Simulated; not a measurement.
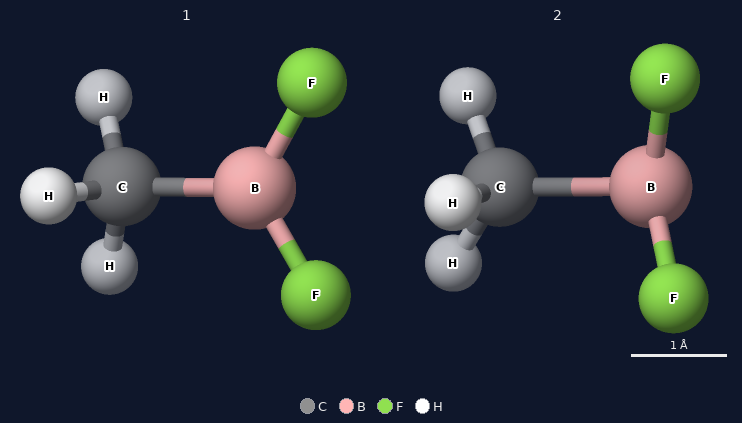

Two geometries of CH3BF2, drawn at one scale. One is the start of a relaxation, the other its converged end. Style: ball-and-stick. Shown from a free direction.

Theory: RKS PBE0-D4/def2-TZVP. Set-up: force threshold 0.005 eV/Å; at most 200 steps.

Which of the two is the end point?

Structure 1 is the relaxed one. It is one of the separated products of a reaction. Over 7 geometry steps the energy falls by 153.8 kJ/mol. The largest force component goes from 4.8 to 0.0019 eV/Å. The atom that moves furthest after the best rigid fit is an H atom (0.36 Å). By element the largest moves are H 0.36 Å, B 0.35 Å, F 0.26 Å, C 0.15 Å. Near-neighbour distances that change, for instance: B–C 1.695 → 1.555 Å, B–F 1.384 → 1.323 Å, C–H 1.110 → 1.091 Å. Among the angles between lasting bonds that change: B–C–H 126.9° → 112.0°, C–B–F 107.3° → 122.2°, C–B–F 109.5° → 122.0°.

The PBE0-D4/def2-TZVP relaxation behind this (7 atoms in its input) took 9.5 s on 4 threads of AMD EPYC 7R13. The command was `dft run in.yaml --threads 4 --pin off --events-out ev --progress --plain --max-ram 66560MiB --backend cpu`. The host was shared, so the time is rough. The program was a development build.
